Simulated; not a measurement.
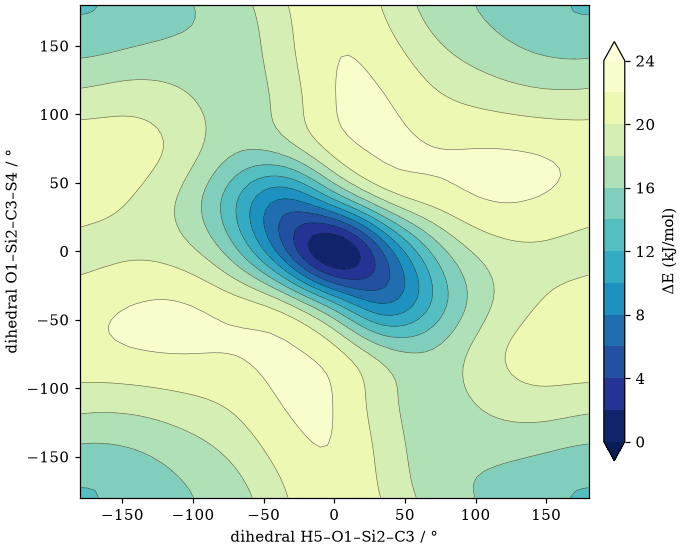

CH₄OSSi, SMILES O[SiH2]C=S. 
- Coordinates scanned: (1) dihedral H5–O1–Si2–C3; (2) dihedral O1–Si2–C3–S4.
- Nothing is relaxed (all other coordinates rigid).
- The grid has 10 × 10 points; 94 points were computed and 6 follow by symmetry.
- Points are written as (first, second).
- All energies are given in kJ/mol relative to the lowest grid point.
- Method: RKS PBE0-D4/def2-TZVP.

Drawn: filled contours, one colour for all values above the top of the scale. Between grid points the surface is interpolated.

The lowest grid point is at (0°, 0°). A higher local minimum lies near (−180°, −180°) (13.9 kJ/mol above the lowest at that grid point). The highest grid point, (−36°, −72°), lies 22.2 kJ/mol above the lowest. On the interpolated surface the easiest way out of the lowest well to the well at (−180°, −180°) passes a barrier of about 17 kJ/mol. Round the minimum the valley is somewhat tilted: raising dihedral H5–O1–Si2–C3 shifts the best value of dihedral O1–Si2–C3–S4 downwards (coupling k₁₂/√(k₁₁k₂₂) about 0.4).

The level of theory is changed to the program, RHF/def2-TZVP; with it change the reference geometry, relaxed at the new level; the new grid has 18 × 18 points, laid about the new relaxed structure.

**What will the new map look like?**

The lowest place stays at (0°, 0°). The span from the lowest to the highest grid point shrinks from 22.2 to 16.7 kJ/mol. The easiest pass out of the lowest well goes from about 17 to about 9.6 kJ/mol on the interpolated surfaces.

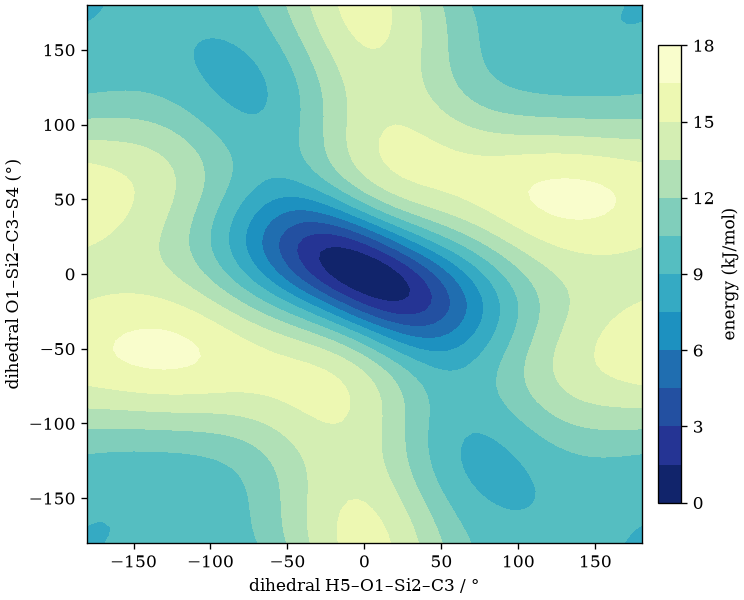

The map after the change, on a colour scale of its own. Drawn: filled contours. Between grid points the surface is interpolated.

Time and hardware: of two timed runs behind this (inputs of 8 atoms), the shorter took 7.5 min of wall time and the longer 23 min, on one thread of Arm Neoverse V2 or Intel Xeon Platinum 8488C (Sapphire Rapids). Launch command: `dft run input.yaml --threads 1 --pin off --max-ram 2560MiB --backend cpu --events-out ev --progress --plain --runs-dir out`. The hosts were shared, so the times are rough. The program was a development build.
